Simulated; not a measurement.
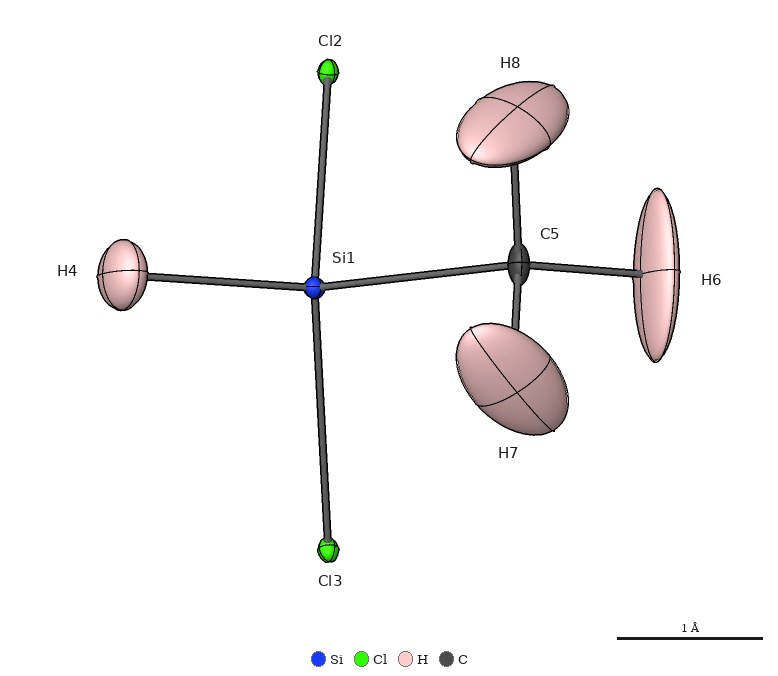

Displacement ellipsoids at the 50 % level, from the internal vibrations of the free molecule (harmonic, no overall translation or rotation; no half-axis is drawn under 0.075 Å). Vibrations computed with RKS PBE0-D4/def2-TZVP. Temperature: 400 K.

**Which atom has the largest mean-square displacement?**

H6, with U_eq = 0.0655 Å².

**Does H6 move more along its bond or across it?**

Across it: the root-mean-square amplitude is 0.080 Å along the bond and up to 0.389 Å across, since bending and torsion are softer than stretching.

Give the displacement parameters, one line for each set of equivalent atoms.

| atom | U_eq (Å²) | rms amplitudes (Å) |
| --- | --- | --- |
| Si1 | 0.0021 | 0.038, 0.048, 0.052 |
| Cl2, Cl3 | 0.0018 | 0.017, 0.042, 0.059 |
| H4 | 0.0207 | 0.099, 0.158, 0.166 |
| C5 | 0.0051 | 0.031, 0.074, 0.095 |
| H6 | 0.0655 | 0.078, 0.198, 0.389 |
| H7, H8 | 0.0609 | 0.100, 0.198, 0.365 |

Time and hardware: the PBE0-D4/def2-TZVP vibrational analysis behind this (8 atoms in its input) took 70 s on 4 threads (processor not recorded). The program was a development build.
